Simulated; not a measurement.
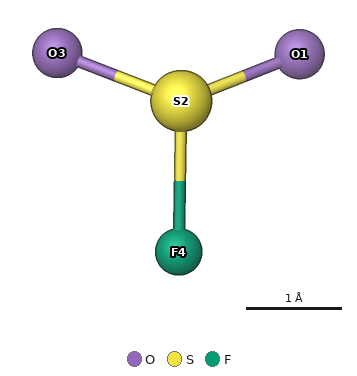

The structure as given in the input (ball-and-stick view, seen at an oblique angle; atoms are numbered from 1 in the order of the input). Bond lengths as drawn: F–S 1.61 Å and O–S 1.46 Å.

**Single-point calculation, with input and output: SO$_{2}$F**

SO$_{2}$F, multiplicity 2, computed with r2SCAN/def2-SVP, UKS.

The geometry was optimised with wB97X-V/def2-SVP.

### Input
```yaml
crystal:
  periodic: [false, false, false]
  atoms:
    - {symbol: O, position_ang: [-0.401905, -0.161338, 1.459912]}
    - {symbol: S, position_ang: [0.095987, -0.046634, 0.097211]}
    - {symbol: O, position_ang: [1.156930, -0.891689, -0.430322]}
    - {symbol: F, position_ang: [-1.179612, -0.278139, -0.865302]}
basis:
  gaussian:
    orbitals: def2-SVP
magnetization:
  spin_polarized: true
  initial_magnetization: 1
hamiltonian:
  xc: {name: r2SCAN}
```

Machine: 1 thread of Intel Xeon @ 2.50GHz (Skylake/Cascade Lake), 96 GiB of memory available, shared host.

Run as:
```bash
dft run input.yaml --threads 1 --pin off --max-ram 3480MiB --events-out events.jsonl --progress --plain --runs-dir runs
```

### The program's output
```
Functional definition: r2SCAN
  name "r2SCAN"
  parameter k0 = 0.174
  parameter k1 = 0.065
  parameter a1 = 4.9479
  exchange = r2scan_x(k0 = k0, k1 = k1, a1 = a1)
  correlation = r2scan_c
639 factors; their error is unknown
mean field evaluation 1: about -17621.2974 eV, gradient 5.2e1 eV
mean field evaluation 2: about -17577.6764 eV, gradient 1.2e2 eV
mean field evaluation 4: about -17630.5224 eV, gradient 1.1e1 eV
mean field evaluation 8: about -17630.8671 eV, gradient 9.4e-2 eV
mean field evaluation 16: about -17630.8672 eV, gradient 4.2e-5 eV
mean field -17630.86715969 eV, -647.9224174875 hartree, gradient 1.4e-5 eV, S^2 0.754508; 0 other end points of the search recorded, 0 dependent functions left out
reference -17630.86716286 eV, -647.9224176042 hartree; 21, 20 occupied and 39, 40 virtual orbitals, 639 factors
Total energy: -17630.86716286 eV, -647.9224176042 hartree
```

### Key numbers

| quantity | value |
| --- | --- |
| outcome | converged |
| total energy | −647.922418 hartree |
| basis functions | 60 |
| ⟨S²⟩ | 0.755 |
| SCF solution under orbital rotations | stable |
| wall time | 3.3 s |
| peak memory | 0.15 GiB |
